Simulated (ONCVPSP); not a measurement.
# Pseudopotential generation, with input and output: Hf

- system: hafnium (Hf, Z = 72), core [Xe] 4f14, reference valence 5d2 6s2, valence charge 4.
- method: ONCV potential, PBE, scalar-relativistic, made with ONCVPSP 4.0.1

## The input
```
# ATOM AND REFERENCE CONFIGURATION
# atsym  z   nc   nv     iexc    psfile
  Hf 72.00   12    2        4      upf
#
#   n    l    f
    1    0    2.00
    2    0    2.00
    2    1    6.00
    3    0    2.00
    3    1    6.00
    3    2   10.00
    4    0    2.00
    4    1    6.00
    4    2   10.00
    4    3   14.00
    5    0    2.00
    5    1    6.00
    5    2    2.00
    6    0    2.00
#
# PSEUDOPOTENTIAL AND OPTIMIZATION
# lmax
    2
#
#   l,   rc,      ep,       ncon, nbas, qcut
    0    2.95    0.00    4    7    2.80
    1    2.80    0.16    3    8    3.40
    2    2.35    0.00    4    8    7.40
#
# LOCAL POTENTIAL
# lloc, lpopt,  rc(5),   dvloc0
    4    5    1.90    3.00
#
# VANDERBILT-KLEINMAN-BYLANDER PROJECTORs
# l, nproj, debl
    0    2    1.60
    1    2    3.60
    2    2    1.00
#
# MODEL CORE CHARGE
# icmod, fcfact, rcfact
    3    5.00    1.40
#
# LOG DERIVATIVE ANALYSIS
# epsh1, epsh2, depsh
   -2.00    5.00    0.02
#
# OUTPUT GRID
# rlmax, drl
    6.00    0.01
#
# TEST CONFIGURATIONS
# ncnf
    4
# nvcnf
#   n    l    f
    2
    5    2    2.00
    6    0    1.00
#
    2
    5    2    2.00
    6    0    0.00
#
    2
    5    2    1.00
    6    0    0.00
#
    2
    5    2    1.00
    6    0    2.00
#
```

Launched with:
```bash
oncvpsp.x < Hf.dat > Hf.out
```

## The program's output (extracts)
```
ONCVPSP  (Optimized Norm-Conservinng Vanderbilt PSeudopotential)
scalar-relativistic version 4.0.1

#   n    l    f        energy (Ha)
    1    0    2.00    -2.3993057E+03
    2    0    2.00    -4.1032280E+02
    2    1    6.00    -3.6025786E+02
    3    0    2.00    -9.3493473E+01
    3    1    6.00    -7.8539285E+01
    3    2   10.00    -6.0851548E+01
    4    0    2.00    -1.8835842E+01
    4    1    6.00    -1.3930869E+01
    4    2   10.00    -7.5950016E+00
    4    3   14.00    -6.1866015E-01
    5    0    2.00    -2.4627984E+00
    5    1    6.00    -1.3073203E+00
    5    2    2.00    -9.8817132E-02
    6    0    2.00    -1.8773180E-01

Reference configufation results
  iterations    34
  all-electron total energy (Ha)   -1.50782169D+04

Begin loop to  construct optimized pseudo wave functions
and semi-local pseudopoentials for all angular momenta

   Wellstate for l =  0  n =  8
     eigenvalue =   1.4123
     asymptotic potential =   1.9123
     half-point radius =  5.3376

Calculating optimized projector #   1

 for l=   0

    Fraction of norm inside rc  0.384997
    Optimizing pswf for qcut=   2.80 a_B^-1,  ecut=   3.92 Ha
    Residual kinetic energy error=  6.49D-05 Ha
 ERROR pspot:  first pseudo wave function has node,          program will stop
 ERROR pspot: try changing psp parameters for this l
```

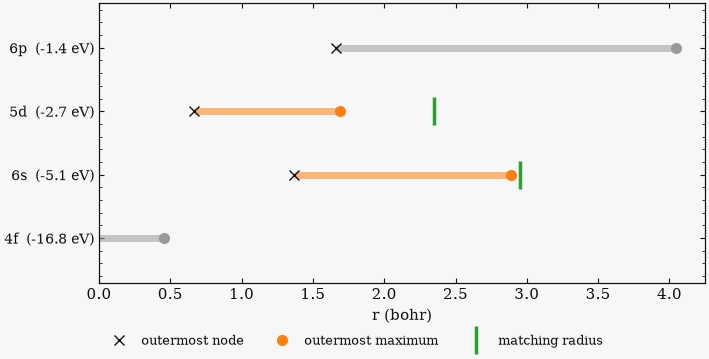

Fig. 1: Outer shells of the all-electron reference atom: each bar runs from the outermost node (or the nucleus) to the outermost maximum of u(r); the tick is the radius chosen for the pseudo-wave. Shells without a tick have no pseudo-wave of their own. Levels, nodes and maxima are from ld1.x, scalar-relativistic.

- Radii against the shells: 6s: 2.95 bohr, outside the maximum; 5d: 2.35 bohr, outside the maximum.

## What the run reported

- outcome: ended with an error
- hardware: 1 CPU thread, shared host
- wall time: 0.61 s

## What went wrong

The generator stopped with the message “ERROR pspot: first pseudo wave function has node, program will stop”. In words: the optimised pseudo-wave of the first projector has a node, so the radial equation cannot be inverted for a potential. It was at work on the s channel when it stopped.
